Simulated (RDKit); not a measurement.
Geometry relaxation, with input and output: C₄H₈Si

C₄H₈Si, computed with UFF (RDKit 2026.09.1).

The geometry comes from this level: GFN2-xTB.

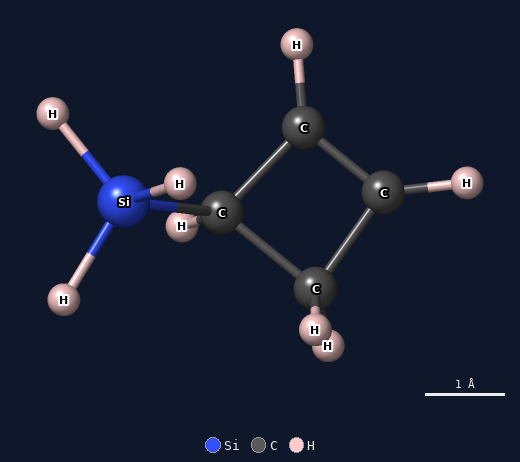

Figure 1. The starting structure (ball-and-stick view, seen at a tilt). Bond lengths as drawn: C–C 1.33 to 1.56 Å, C–H 1.08 to 1.09 Å, C–Si 1.90 Å and H–Si 1.46 Å.

Input (job.py):
```python
import json
import numpy as np
from rdkit import Chem
from rdkit.Chem import AllChem
from rdkit.Chem import rdDetermineBonds

m = Chem.MolFromXYZFile("mol.xyz")
rdDetermineBonds.DetermineBonds(m, charge=0)
print("perceived SMILES:", Chem.MolToSmiles(Chem.RemoveHs(m)))
symbols = [a.GetSymbol() for a in m.GetAtoms()]
start = m.GetConformer().GetPositions().copy()

ff = AllChem.UFFGetMoleculeForceField(m)
e0 = ff.CalcEnergy()
print(f"start   E = {e0:.5f} kcal/mol")
path, flag, n = [], 1, 0
while flag and n < 2000:
    flag = ff.Minimize(maxIts=20, forceTol=0.0001)
    n += 20
    path.append((n, ff.CalcEnergy(), m.GetConformer().GetPositions().tolist()))
    print(f"{n:5d}   E = {path[-1][1]:.5f} kcal/mol")
print("converged" if flag == 0 else "iteration limit reached")
final = m.GetConformer().GetPositions()
for a, p in zip(symbols, final):
    print(f"{a:<2} {p[0]:11.5f} {p[1]:11.5f} {p[2]:11.5f}")
print(f"energy gained {e0 - path[-1][1]:.4f} kcal/mol")
json.dump(dict(symbols=symbols, start=start.tolist(), start_energy=e0, energy=path[-1][1], final=final.tolist(), path=path, success=flag == 0), open("results.json", "w"))
```

File mol.xyz:
```
13

Si    -0.876760    -0.500340     1.529540
C      0.239190     0.471820     0.339890
C      1.324570    -0.321510    -0.330620
C      0.829590    -0.160100    -1.553880
C     -0.320600     0.687110    -1.095370
H     -0.111820    -0.833760     2.732550
H     -1.328240    -1.726310     0.869980
H     -2.030100     0.331710     1.880810
H      0.595410     1.394070     0.804830
H      2.176870    -0.838250     0.073520
H      1.113960    -0.498020    -2.534570
H     -0.300200     1.721040    -1.438800
H     -1.311860     0.272560    -1.277880
```

Hardware: 1 thread of Arm Neoverse V1, 24 GiB of memory available, shared host.

Run as:
```bash
python job.py
```

Log:
```
perceived SMILES: [SiH3][C@H]1C=CC1
start   E = 54.36845 kcal/mol
   20   E = 42.28168 kcal/mol
   40   E = 41.82708 kcal/mol
   60   E = 41.82039 kcal/mol
   80   E = 41.82031 kcal/mol
  100   E = 41.82029 kcal/mol
  120   E = 41.82029 kcal/mol
  140   E = 41.82029 kcal/mol
  160   E = 41.82029 kcal/mol
converged
Si    -0.86831    -0.48829     1.47292
C      0.22384     0.50020     0.30244
C      1.30889    -0.34307    -0.28116
C      0.79506    -0.15150    -1.56290
C     -0.31499     0.68577    -1.01593
H     -0.10585    -0.82278     2.68467
H     -1.30711    -1.72720     0.81290
H     -2.04380     0.31590     1.83754
H      0.62339     1.43493     0.75408
H      2.15959    -0.87900     0.12604
H      1.08243    -0.47996    -2.55576
H     -0.24581     1.73711    -1.37249
H     -1.30732     0.21790    -1.20236
energy gained 12.5482 kcal/mol
```

Trajectory as extended XYZ (Å, eV, eV/Å), 8 frames, from step=20 to step=160:
```
13
Properties=species:S:1:pos:R:3 step=20 energy=1.83351
Si   -0.8673   -0.4915    1.4714
C     0.2196    0.4922    0.2866
C     1.3251   -0.3245   -0.2922
C     0.7963   -0.1501   -1.5708
C    -0.3129    0.6865   -1.0293
H    -0.1520   -0.8333    2.7002
H    -1.3297   -1.7534    0.8519
H    -2.0238    0.3161    1.8810
H     0.6096    1.4224    0.7398
H     2.1757   -0.8700    0.1200
H     1.0892   -0.4645   -2.5585
H    -0.2239    1.7368   -1.3892
H    -1.3060    0.2333   -1.2109
13
Properties=species:S:1:pos:R:3 step=40 energy=1.81379
Si   -0.8686   -0.4861    1.4718
C     0.2235    0.5019    0.3026
C     1.3103   -0.3407   -0.2799
C     0.7966   -0.1524   -1.5622
C    -0.3151    0.6839   -1.0167
H    -0.1031   -0.8274    2.6801
H    -1.3094   -1.7232    0.8098
H    -2.0443    0.3180    1.8421
H     0.6228    1.4352    0.7561
H     2.1610   -0.8766    0.1273
H     1.0813   -0.4832   -2.5557
H    -0.2465    1.7351   -1.3701
H    -1.3083    0.2156   -1.2053
13
Properties=species:S:1:pos:R:3 step=60 energy=1.81350
Si   -0.8685   -0.4882    1.4729
C     0.2235    0.5004    0.3024
C     1.3093   -0.3423   -0.2806
C     0.7955   -0.1518   -1.5625
C    -0.3151    0.6852   -1.0163
H    -0.1044   -0.8261    2.6824
H    -1.3104   -1.7251    0.8112
H    -2.0421    0.3173    1.8409
H     0.6222    1.4356    0.7536
H     2.1601   -0.8773    0.1272
H     1.0835   -0.4806   -2.5551
H    -0.2465    1.7363   -1.3735
H    -1.3070    0.2167   -1.2027
13
Properties=species:S:1:pos:R:3 step=80 energy=1.81350
Si   -0.8684   -0.4883    1.4730
C     0.2237    0.5003    0.3024
C     1.3090   -0.3428   -0.2809
C     0.7954   -0.1515   -1.5628
C    -0.3150    0.6854   -1.0161
H    -0.1052   -0.8242    2.6838
H    -1.3088   -1.7262    0.8123
H    -2.0428    0.3165    1.8390
H     0.6229    1.4353    0.7539
H     2.1597   -0.8785    0.1266
H     1.0831   -0.4800   -2.5556
H    -0.2463    1.7367   -1.3729
H    -1.3072    0.2171   -1.2026
13
Properties=species:S:1:pos:R:3 step=100 energy=1.81350
Si   -0.8684   -0.4883    1.4729
C     0.2238    0.5003    0.3024
C     1.3090   -0.3429   -0.2810
C     0.7952   -0.1516   -1.5628
C    -0.3150    0.6856   -1.0160
H    -0.1055   -0.8235    2.6842
H    -1.3079   -1.7268    0.8125
H    -2.0434    0.3162    1.8383
H     0.6231    1.4351    0.7540
H     2.1597   -0.8786    0.1263
H     1.0827   -0.4801   -2.5557
H    -0.2460    1.7370   -1.3727
H    -1.3073    0.2176   -1.2025
13
Properties=species:S:1:pos:R:3 step=120 energy=1.81350
Si   -0.8683   -0.4883    1.4729
C     0.2238    0.5002    0.3024
C     1.3089   -0.3430   -0.2811
C     0.7951   -0.1515   -1.5629
C    -0.3150    0.6857   -1.0159
H    -0.1058   -0.8229    2.6846
H    -1.3074   -1.7271    0.8129
H    -2.0436    0.3160    1.8377
H     0.6233    1.4349    0.7540
H     2.1596   -0.8790    0.1261
H     1.0826   -0.4799   -2.5558
H    -0.2459    1.7371   -1.3725
H    -1.3073    0.2177   -1.2024
13
Properties=species:S:1:pos:R:3 step=140 energy=1.81350
Si   -0.8683   -0.4883    1.4729
C     0.2238    0.5002    0.3024
C     1.3089   -0.3431   -0.2812
C     0.7951   -0.1515   -1.5629
C    -0.3150    0.6858   -1.0159
H    -0.1058   -0.8228    2.6847
H    -1.3071   -1.7272    0.8129
H    -2.0438    0.3159    1.8375
H     0.6234    1.4349    0.7541
H     2.1596   -0.8790    0.1260
H     1.0824   -0.4800   -2.5558
H    -0.2458    1.7371   -1.3725
H    -1.3073    0.2179   -1.2024
13
Properties=species:S:1:pos:R:3 step=160 energy=1.81350
Si   -0.8683   -0.4883    1.4729
C     0.2238    0.5002    0.3024
C     1.3089   -0.3431   -0.2812
C     0.7951   -0.1515   -1.5629
C    -0.3150    0.6858   -1.0159
H    -0.1058   -0.8228    2.6847
H    -1.3071   -1.7272    0.8129
H    -2.0438    0.3159    1.8375
H     0.6234    1.4349    0.7541
H     2.1596   -0.8790    0.1260
H     1.0824   -0.4800   -2.5558
H    -0.2458    1.7371   -1.3725
H    -1.3073    0.2179   -1.2024
```

Results in brief:

```tsv
quantity	value
outcome	converged
total energy	0.066645 hartree
peak memory	0.076 GiB
```

Cost: the RDKit run behind this (13 atoms in its input) took 0.2 s of wall time on one thread of Arm Neoverse V1. The machine was shared, so the time is rough.
